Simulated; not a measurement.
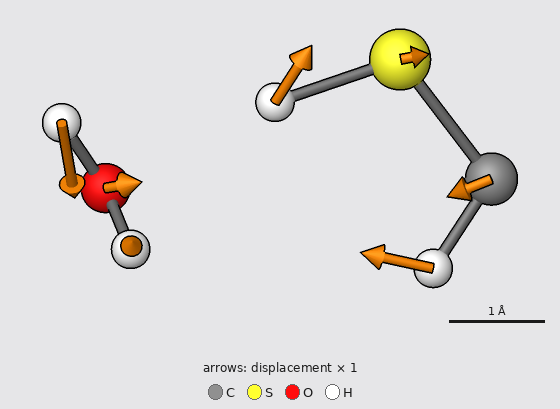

A relaxation of CH4OS. The starting structure is drawn; orange arrows show the displacements, at their true length. The two geometries are superimposed by the best rigid fit.

The picture is a ball-and-stick view, seen at a tilt.

Theory: RKS PBE0-D4/def2-TZVP. (force threshold 0.005 eV/Å; at most 200 steps)

Question: What did the optimiser do to the structure, and how much energy did it gain?

Answer: An H atom moves most after the best rigid fit: 1.20 Å. Largest moves by element: H 1.20 Å, C 0.52 Å, O 0.47 Å, S 0.32 Å. Among the contacts that change: H–S 1.417 → 1.374 Å, C–S 1.657 → 1.629 Å, C–H 1.123 → 1.100 Å, H–O 0.977 → 0.960 Å. Bond angles that change, for instance: H–O–H 102.8° → 105.5°, C–S–H 110.7° → 108.1°. After 26 accepted moves (32 points after the start) the energy has fallen by 0.102 eV. Largest force component: 0.87 eV/Å at the start, 0.0014 eV/Å at the end. The line search rejected the trial steps at points 1, 6, 8, 15, 18, 31 of the run, counted from 0.

Timing: the PBE0-D4/def2-TZVP run behind this (7 atoms in its input) took 43 s of wall time on 2 threads of Arm Neoverse V2. Launch command: `dft run in.yaml --threads 2 --pin off --events-out ev --progress --plain --max-ram 4352MiB`. The host was shared with other jobs. The program was a development build.
